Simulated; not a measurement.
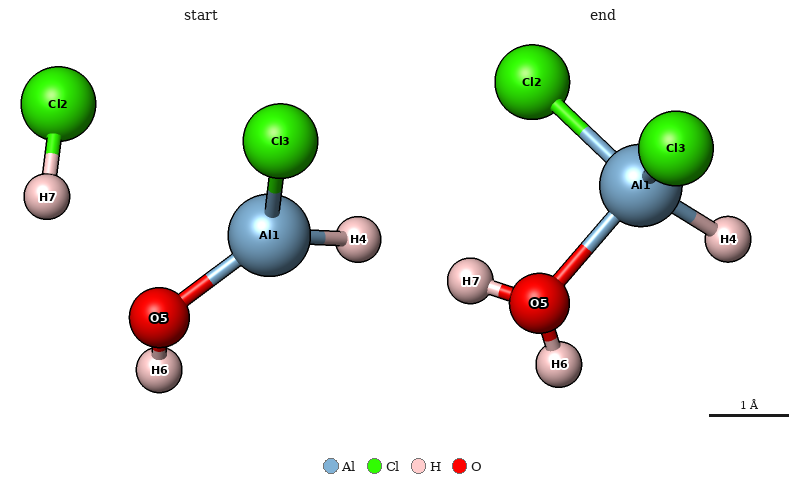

The structure of AlH3OCl2 before (left) and after (right) a relaxation, at one scale.

The picture is a ball-and-stick view, seen at a tilt.

The run was meant to prepare an end point of a later path (reaction) calculation, from a guessed geometry; whether the relaxed structure still is that end point isn't judged here.

These are results of RKS PBE0-D4/6-31G* in the program, not measurements. (no spin polarisation; force threshold 0.03 eV/Å; at most 50 steps)

### Summarise the run.

The largest move after the best rigid fit is that of H7, 1.14 Å. By element the largest moves are H 1.14 Å, Cl 0.96 Å, Al 0.80 Å, O 0.34 Å. Near-neighbour distances that change, for instance: Cl2–H7 1.334 → 2.780 Å, Al1–Cl2 3.427 → 2.139 Å, O5–H7 2.204 → 0.973 Å, Al1–O5 1.754 → 1.991 Å. New bonds form, among them: Al1–Cl2 (3.43 → 2.14 Å), O5–H7 (2.20 → 0.97 Å). Bonds break, among them: Cl2–H7 (1.33 → 2.78 Å). Among the angles between lasting bonds that change: H4–Al1–O5 122.1° → 100.0°, Cl3–Al1–O5 115.2° → 103.5°, Cl3–Al1–H4 122.5° → 119.0°. After 15 accepted moves (18 points after the start) the energy has fallen by 33.1 kcal/mol. Largest force component: 0.98 eV/Å at the start, 0.019 eV/Å at the end. The line search rejected the trial steps at points 4, 13, 15 of the run, counted from 0. Cost: 65 s on 1 thread of Arm Neoverse V2, with other jobs on the host, peak memory 0.16 GiB.

Limits of the set-up: the start holds two separate molecules, 2.2 Å apart at their closest, whose relative position is a soft coordinate.
